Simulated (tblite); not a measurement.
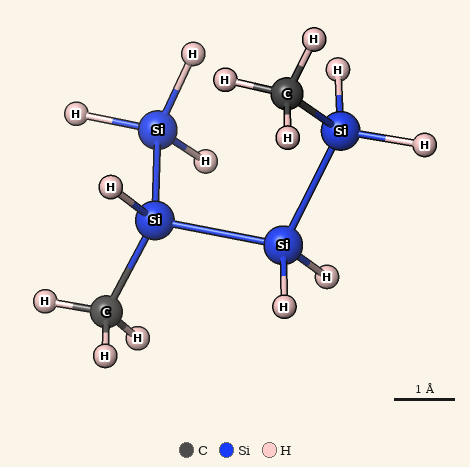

The starting structure (ball-and-stick view, seen at a tilt). Bond lengths as drawn: C–H 1.09 to 1.11 Å, C–Si 1.84 to 1.86 Å, H–Si 1.48 to 1.50 Å and Si–Si 2.29 to 2.30 Å.

## Run report: C2H14Si4, geometry relaxation (part 1 of 2)

System: C2H14Si4, SMILES C[SiH2][SiH2][Si@H](C)[SiH3].
Method: GFN2-xTB geometry optimisation, gas phase (tblite 0.8.0).

### Input file
```
{"job": {"xc": "GFN2-xTB", "basis": "xTB", "kind": "relax"}, "charge": 0, "multiplicity": 1}
C      2.914800     0.362400     1.037900
Si     1.664900     1.667000     0.588900
Si     0.331200     0.915200    -1.107500
Si    -0.804300    -0.947000    -0.414700
C     -1.860100    -1.599200    -1.770300
Si    -2.131000    -0.324900     1.360800
H      3.535500     0.106100     0.178200
H      2.428400    -0.546300     1.395100
H      3.573400     0.710200     1.838800
H      0.827700     1.987400     1.786100
H      2.367800     2.903600     0.179500
H      1.143600     0.576700    -2.301900
H     -0.661500     1.968400    -1.501400
H      0.177600    -2.000900     0.009800
H     -2.588400    -0.843000    -2.115200
H     -1.255200    -1.884000    -2.630300
H     -2.417900    -2.481000    -1.460600
H     -3.032800     0.774200     0.953500
H     -2.948100    -1.472000     1.826800
H     -1.270800     0.137700     2.497100
```

The first line tells a small driver script what to run in tblite; the rest is the geometry in Å.

Hardware: 1 CPU thread, shared host.

Launch command:
```bash
OMP_NUM_THREADS=1 python <driver script> task.json out
```

### The program's output
```
step      E/eV     max force
  0    -497.31921    1.611
  1    -497.40281    0.431
  2    -497.42702    0.258
  3    -497.44156    0.258
  4    -497.45408    0.289
  5    -497.47092    0.324
  6    -497.48770    0.330
  7    -497.50328    0.380
  8    -497.51401    0.258
  9    -497.52079    0.190
 10    -497.52450    0.146
 11    -497.52637    0.110
 12    -497.52768    0.093
 13    -497.52898    0.111
 14    -497.53056    0.118
 15    -497.53250    0.131
 16    -497.53442    0.119
 17    -497.53584    0.073
 18    -497.53677    0.071
 19    -497.53751    0.072
 20    -497.53823    0.085
 21    -497.53892    0.070
 22    -497.53953    0.060
 23    -497.54012    0.064
 24    -497.54074    0.064
 25    -497.54140    0.075
 26    -497.54208    0.061
 27    -497.54274    0.067
 28    -497.54337    0.061
 29    -497.54402    0.068
 30    -497.54478    0.095
 31    -497.54571    0.108
 32    -497.54670    0.095
 33    -497.54742    0.064
 34    -497.54778    0.038
 35    -497.54778    0.038
 36    -497.54789    0.036
 37    -497.54829    0.047
 38    -497.54846    0.053
 39    -497.54880    0.041
 40    -497.54893    0.023
 41    -497.54904    0.026
 42    -497.54915    0.043
 43    -497.54932    0.050
 44    -497.54951    0.040
 45    -497.54969    0.026
 46    -497.54987    0.031
 47    -497.55006    0.043
 48    -497.55025    0.039
 49    -497.55043    0.041
 50    -497.55060    0.036
 51    -497.55081    0.039
 52    -497.55106    0.050
 53    -497.55133    0.041
 54    -497.55157    0.039
 55    -497.55177    0.036
 56    -497.55196    0.042
 57    -497.55214    0.038
 58    -497.55229    0.034
 59    -497.55245    0.039
 60    -497.55267    0.047
 61    -497.55297    0.062
 62    -497.55331    0.059
 63    -497.55361    0.046
 64    -497.55381    0.042
 65    -497.55395    0.040
 66    -497.55407    0.032
 67    -497.55418    0.030
 68    -497.55433    0.040
 69    -497.55452    0.053
 70    -497.55473    0.049
 71    -497.55488    0.026
 72    -497.55496    0.016
 73    -497.55502    0.024
 74    -497.55510    0.033
 75    -497.55521    0.033
 76    -497.55534    0.023
 77    -497.55546    0.022
 78    -497.55558    0.030
 79    -497.55571    0.035
 80    -497.55581    0.029
 81    -497.55588    0.019
 82    -497.55594    0.022
 83    -497.55601    0.029
 84    -497.55609    0.024
 85    -497.55616    0.024
 86    -497.55620    0.014
 87    -497.55623    0.013
 88    -497.55626    0.015
 89    -497.55630    0.017
 90    -497.55634    0.017
 91    -497.55636    0.011
 92    -497.55638    0.010
 93    -497.55639    0.009
 94    -497.55641    0.011
 95    -497.55643    0.011
 96    -497.55645    0.009
 97    -497.55646    0.008
 98    -497.55647    0.008
 99    -497.55649    0.010
100    -497.55651    0.015
101    -497.55655    0.017
102    -497.55658    0.016
103    -497.55661    0.011
104    -497.55664    0.013
105    -497.55667    0.017
106    -497.55670    0.019
107    -497.55675    0.020
108    -497.55679    0.017
109    -497.55684    0.019
110    -497.55690    0.023
111    -497.55698    0.027
112    -497.55707    0.030
113    -497.55714    0.020
114    -497.55717    0.015
115    -497.55720    0.016
116    -497.55723    0.016
117    -497.55728    0.020
118    -497.55734    0.018
119    -497.55738    0.012
120    -497.55741    0.010
121    -497.55743    0.011
122    -497.55745    0.015
123    -497.55747    0.012
124    -497.55749    0.009
125    -497.55750    0.016
126    -497.55752    0.015
127    -497.55755    0.013
128    -497.55758    0.011
129    -497.55759    0.013
130    -497.55761    0.017
131    -497.55764    0.021
132    -497.55769    0.020
133    -497.55774    0.023
134    -497.55779    0.022
135    -497.55782    0.019
136    -497.55786    0.022
137    -497.55790    0.017
138    -497.55794    0.018
139    -497.55798    0.020
140    -497.55802    0.021
141    -497.55811    0.028
142    -497.55820    0.030
143    -497.55831    0.031
144    -497.55838    0.020
145    -497.55841    0.011
146    -497.55843    0.014
147    -497.55845    0.020
148    -497.55848    0.023
149    -497.55854    0.026
150    -497.55860    0.024
151    -497.55866    0.023
152    -497.55875    0.024
153    -497.55882    0.021
154    -497.55888    0.027
155    -497.55895    0.026
156    -497.55901    0.028
157    -497.55909    0.025
158    -497.55917    0.025
159    -497.55929    0.038
160    -497.55939    0.046
161    -497.55960    0.043
162    -497.55976    0.030
163    -497.55989    0.026
164    -497.56000    0.027
165    -497.56014    0.043
166    -497.56030    0.051
167    -497.56049    0.036
168    -497.56072    0.029
169    -497.56084    0.035
170    -497.56110    0.048
171    -497.56138    0.037
172    -497.56155    0.032
173    -497.56166    0.024
174    -497.56177    0.036
175    -497.56190    0.037
176    -497.56207    0.033
177    -497.56216    0.026
178    -497.56225    0.025
179    -497.56234    0.024
180    -497.56246    0.022
181    -497.56259    0.026
182    -497.56275    0.028
183    -497.56291    0.031
184    -497.56295    0.074
185    -497.56318    0.033
186    -497.56330    0.029
187    -497.56365    0.027
188    -497.56380    0.026
189    -497.56407    0.024
190    -497.56423    0.034
191    -497.56438    0.051
192    -497.56457    0.042
193    -497.56484    0.041
194    -497.56536    0.044
195    -497.56552    0.046
196    -497.56570    0.037
197    -497.56618    0.049
198    -497.56648    0.055
199    -497.56694    0.044
200    -497.56714    0.040
201    -497.56729    0.037
202    -497.56747    0.033
203    -497.56775    0.035
204    -497.56797    0.029
205    -497.56814    0.031
206    -497.56827    0.029
207    -497.56844    0.025
208    -497.56857    0.022
209    -497.56866    0.019
210    -497.56872    0.022
211    -497.56879    0.022
212    -497.56887    0.018
213    -497.56896    0.017
214    -497.56904    0.020
215    -497.56911    0.019
216    -497.56918    0.022
217    -497.56925    0.020
218    -497.56933    0.019
219    -497.56938    0.016
220    -497.56943    0.019
221    -497.56949    0.018
222    -497.56956    0.031
223    -497.56964    0.035
224    -497.56972    0.027
225    -497.56977    0.015
226    -497.56980    0.010
227    -497.56983    0.015
228    -497.56986    0.016
229    -497.56991    0.012
230    -497.56994    0.012
231    -497.57000    0.016
232    -497.57005    0.016
233    -497.57011    0.016
234    -497.57017    0.015
235    -497.57022    0.015
236    -497.57026    0.015
237    -497.57033    0.021
238    -497.57040    0.022
239    -497.57047    0.019
240    -497.57051    0.018
241    -497.57056    0.014
242    -497.57061    0.014
243    -497.57065    0.017
244    -497.57071    0.018
245    -497.57077    0.021
246    -497.57081    0.015
247    -497.57085    0.015
248    -497.57090    0.015
249    -497.57094    0.017
250    -497.57097    0.015
251    -497.57099    0.011
252    -497.57101    0.011
253    -497.57104    0.013
254    -497.57107    0.016
255    -497.57110    0.014
256    -497.57113    0.012
257    -497.57117    0.013
258    -497.57120    0.014
259    -497.57122    0.013
260    -497.57125    0.012
261    -497.57127    0.016
262    -497.57130    0.017
263    -497.57135    0.017
264    -497.57140    0.011
265    -497.57142    0.012
266    -497.57146    0.012
267    -497.57151    0.016
268    -497.57158    0.021
269    -497.57160    0.040
270    -497.57167    0.024
271    -497.57172    0.017
272    -497.57175    0.015
273    -497.57180    0.014
274    -497.57183    0.016
275    -497.57188    0.015
276    -497.57192    0.014
277    -497.57196    0.013
278    -497.57199    0.012
279    -497.57202    0.015
280    -497.57205    0.017
281    -497.57208    0.015
282    -497.57211    0.019
283    -497.57214    0.013
284    -497.57219    0.010
285    -497.57221    0.011
286    -497.57223    0.008
287    -497.57225    0.008
288    -497.57226    0.010
289    -497.57227    0.009
290    -497.57228    0.006
291    -497.57229    0.006
292    -497.57230    0.007
293    -497.57232    0.008
294    -497.57233    0.008
295    -497.57233    0.007
296    -497.57234    0.008
297    -497.57236    0.010
298    -497.57238    0.012
299    -497.57240    0.015
300    -497.57242    0.016
301    -497.57244    0.012
302    -497.57246    0.009
303    -497.57249    0.014
304    -497.57251    0.014
305    -497.57254    0.014
306    -497.57257    0.017
307    -497.57261    0.025
308    -497.57260    0.028
309    -497.57268    0.014
310    -497.57271    0.010
311    -497.57278    0.014
312    -497.57281    0.015
313    -497.57293    0.020
314    -497.57300    0.023
315    -497.57294    0.044
316    -497.57308    0.013
317    -497.57311    0.011
318    -497.57315    0.015
319    -497.57317    0.013
320    -497.57324    0.015
321    -497.57328    0.013
322    -497.57333    0.013
323    -497.57335    0.016
324    -497.57335    0.018
325    -497.57340    0.009
326    -497.57342    0.009
327    -497.57345    0.010
328    -497.57345    0.008
329    -497.57347    0.008
330    -497.57349    0.007
331    -497.57350    0.007
332    -497.57351    0.007
333    -497.57352    0.007
334    -497.57353    0.006
335    -497.57354    0.005
336    -497.57355    0.006
337    -497.57355    0.005
338    -497.57356    0.006
339    -497.57356    0.005
340    -497.57357    0.008
341    -497.57357    0.009
342    -497.57358    0.007
343    -497.57358    0.005
344    -497.57359    0.005
345    -497.57359    0.006
346    -497.57360    0.007
347    -497.57360    0.007
348    -497.57361    0.006
349    -497.57362    0.006
350    -497.57362    0.006
351    -497.57363    0.006
352    -497.57364    0.007
353    -497.57364    0.007
354    -497.57365    0.007
355    -497.57366    0.008
356    -497.57367    0.006
357    -497.57368    0.007
358    -497.57369    0.009
359    -497.57370    0.012
360    -497.57371    0.011
361    -497.57373    0.010
362    -497.57374    0.010
363    -497.57376    0.010
364    -497.57378    0.010
365    -497.57379    0.008
366    -497.57380    0.008
367    -497.57381    0.008
368    -497.57382    0.007
369    -497.57383    0.006
370    -497.57384    0.007
371    -497.57386    0.010
372    -497.57388    0.013
373    -497.57390    0.013
374    -497.57392    0.008
375    -497.57393    0.009
376    -497.57395    0.009
377    -497.57397    0.012
378    -497.57399    0.013
379    -497.57400    0.010
380    -497.57402    0.007
381    -497.57402    0.007
382    -497.57404    0.011
383    -497.57406    0.015
384    -497.57409    0.017
385    -497.57412    0.015
386    -497.57415    0.010
387    -497.57416    0.007
388    -497.57417    0.011
389    -497.57418    0.009
390    -497.57419    0.007
391    -497.57420    0.007
392    -497.57421    0.008
393    -497.57423    0.010
394    -497.57424    0.009
395    -497.57426    0.007
396    -497.57426    0.007
397    -497.57428    0.008
398    -497.57429    0.009
399    -497.57430    0.009
400    -497.57432    0.010
401    -497.57433    0.009
402    -497.57434    0.008
403    -497.57434    0.007
404    -497.57435    0.005
405    -497.57435    0.005
406    -497.57436    0.006
407    -497.57436    0.007
408    -497.57437    0.007
409    -497.57438    0.008
410    -497.57438    0.007
411    -497.57439    0.005
412    -497.57439    0.005
413    -497.57440    0.008
414    -497.57441    0.008
415    -497.57442    0.007
416    -497.57443    0.006
417    -497.57443    0.006
418    -497.57444    0.008
419    -497.57445    0.010
420    -497.57446    0.009
421    -497.57447    0.008
422    -497.57448    0.007
423    -497.57449    0.007
424    -497.57449    0.007
425    -497.57450    0.007
426    -497.57451    0.006
427    -497.57452    0.007
428    -497.57453    0.006
429    -497.57453    0.005
430    -497.57454    0.005
431    -497.57455    0.005
432    -497.57455    0.004
```

### Trajectory as extended XYZ (Å, eV, eV/Å), 12 frames, from step=0 to step=432
```
20
Properties=species:S:1:pos:R:3:forces:R:3 step=0 energy=-497.31921
C     2.9148    0.3624    1.0379    0.5830  -0.4080   0.3730
Si    1.6649    1.6670    0.5889   -0.5870   0.9810   0.0450
Si    0.3312    0.9152   -1.1075   -0.0060   0.2710  -0.5060
Si   -0.8043   -0.9470   -0.4147    0.8360   0.2290   1.2730
C    -1.8601   -1.5992   -1.7703   -0.9700  -0.4090  -1.2200
Si   -2.1310   -0.3249    1.3608   -0.0120  -0.1290   0.4450
H     3.5355    0.1061    0.1782   -0.0530  -0.0320   0.1800
H     2.4284   -0.5463    1.3951    0.0930   0.0790  -0.1000
H     3.5734    0.7102    1.8388   -0.0420  -0.1360  -0.1820
H     0.8277    1.9874    1.7861    0.3370  -0.0360  -0.2720
H     2.3678    2.9036    0.1795   -0.0010  -0.1200   0.2210
H     1.1436    0.5767   -2.3019   -0.1650   0.2340   0.0280
H    -0.6615    1.9684   -1.5014    0.3820  -0.3050  -0.0270
H     0.1776   -2.0009    0.0098   -0.2710   0.1280  -0.1730
H    -2.5884   -0.8430   -2.1152    0.3470  -0.4030   0.1630
H    -1.2552   -1.8840   -2.6303   -0.1370  -0.0030  -0.0350
H    -2.4179   -2.4810   -1.4606   -0.0690   0.0280  -0.1040
H    -3.0328    0.7742    0.9535    0.1120  -0.1930   0.2130
H    -2.9481   -1.4720    1.8268    0.0690   0.3640   0.0450
H    -1.2708    0.1377    2.4971   -0.4460  -0.1440  -0.3670
20
Properties=species:S:1:pos:R:3:forces:R:3 step=39 energy=-497.54880
C     2.9658    0.4021    1.0609   -0.0040   0.0100   0.0070
Si    1.7471    1.7695    0.5531    0.0000  -0.0160  -0.0240
Si    0.3845    0.9344   -1.1244    0.0090  -0.0040  -0.0010
Si   -0.8736   -0.9051   -0.4164   -0.0280   0.0160  -0.0070
C    -1.9179   -1.6545   -1.8297   -0.0070   0.0000  -0.0130
Si   -2.2128   -0.4076    1.4122   -0.0060  -0.0050   0.0020
H     3.6019    0.1158    0.2273   -0.0030   0.0000   0.0270
H     2.4369   -0.4885    1.3913    0.0050   0.0120  -0.0070
H     3.6120    0.7187    1.8742    0.0040  -0.0030  -0.0090
H     0.9590    2.1321    1.7413    0.0130   0.0050   0.0070
H     2.5413    2.9634    0.2282   -0.0020  -0.0070  -0.0090
H     1.1747    0.6347   -2.3319   -0.0010  -0.0030  -0.0070
H    -0.5272    1.9927   -1.5927   -0.0060   0.0050  -0.0050
H     0.0577   -1.9960   -0.0502    0.0280  -0.0260   0.0140
H    -2.6507   -0.9421   -2.1986    0.0030   0.0090   0.0060
H    -1.2943   -1.9442   -2.6707    0.0110   0.0160  -0.0020
H    -2.4574   -2.5416   -1.5075   -0.0020   0.0110   0.0150
H    -3.1332    0.6982    1.1292   -0.0030  -0.0050  -0.0030
H    -3.0433   -1.5016    1.9223   -0.0020  -0.0100  -0.0040
H    -1.3756    0.0302    2.5328   -0.0090  -0.0040   0.0130
```

Run time: the GFN2-xTB geometry optimisation behind this (20 atoms in its input) needed 4 s of wall time on one thread of Arm Neoverse V1. The machine was shared with other jobs, which can slow a run.
